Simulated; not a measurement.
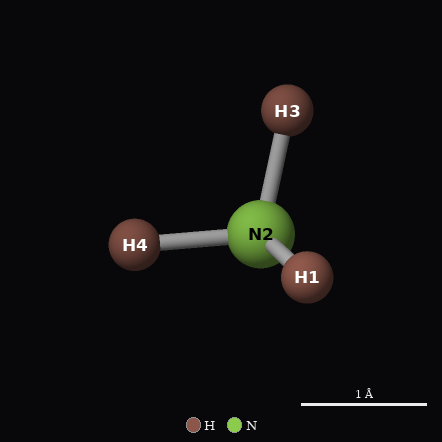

The view is orthographic, and the bar gives the scale. The geometry was computed by an optimisation with PBE0-D4/def2-TZVP.

Reconstruct the coordinates (Å) as seen: x to the right, y up, z towards the viewer, origin at the mean of the atomic positions.

```xyz
4
NH3
H    0.48  -0.49   0.65
N    0.11  -0.14  -0.22
H    0.32   0.85  -0.26
H   -0.90  -0.22  -0.17
```

Time and hardware: the PBE0-D4/def2-TZVP relaxation behind this (4 atoms in its input) took 0.6 s of wall time on 8 threads of Arm Neoverse V2. The host was shared with other jobs. The program was a development build.
